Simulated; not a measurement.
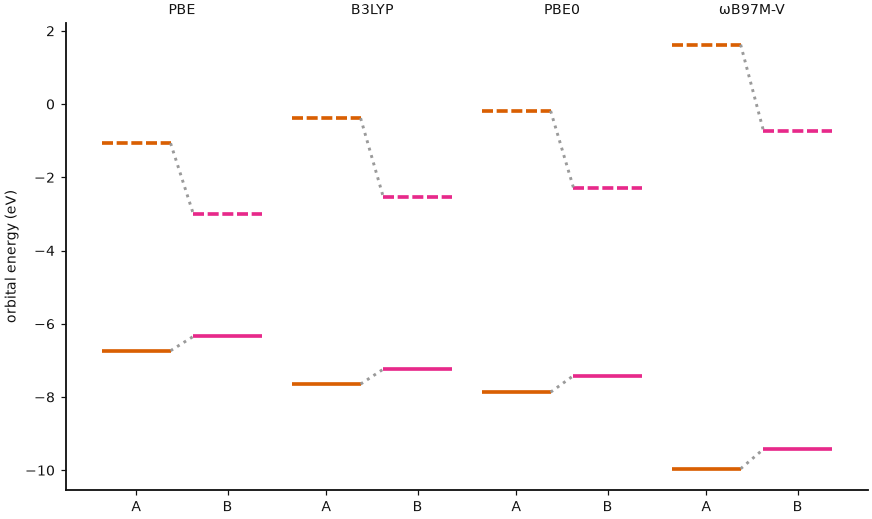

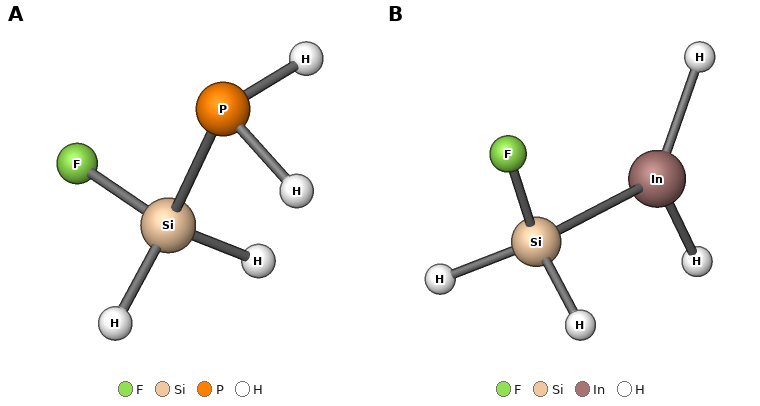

One change: A, SiPH₄F (SMILES F[SiH2]P), becomes B, InSiH₄F (SMILES F[SiH2][InH2]). PH₂ on Si is replaced by InH₂. HOMO (solid) and LUMO (dashed) computed in def2-TZVPP at PBE0-D4/def2-TZVP geometries, both minima by their frequencies, gas phase. Empty levels above zero depend strongly on the basis.

What does the change do to HOMO and LUMO?

PBE: the HOMO rises by 0.39 eV, the LUMO falls by 1.94 eV, and the separation goes from 5.67 to 3.34 eV. B3LYP: the HOMO rises by 0.41 eV, the LUMO falls by 2.16 eV, and the separation goes from 7.26 to 4.69 eV. PBE0: the HOMO rises by 0.45 eV, the LUMO falls by 2.10 eV, and the separation goes from 7.68 to 5.14 eV. ωB97M-V: the HOMO rises by 0.54 eV, the LUMO falls by 2.35 eV, and the separation goes from 11.58 to 8.70 eV.

Do the functionals agree on the effect?

They agree on the direction for both levels; the HOMO shift lies between 0.39 and 0.54 eV and the LUMO shift between −2.35 and −1.94 eV, while the separations themselves differ by up to 5.9 eV between functionals.

Known limits of this run: core potentials past krypton; spin-orbit coupling is left out, and with In it can shift these values.
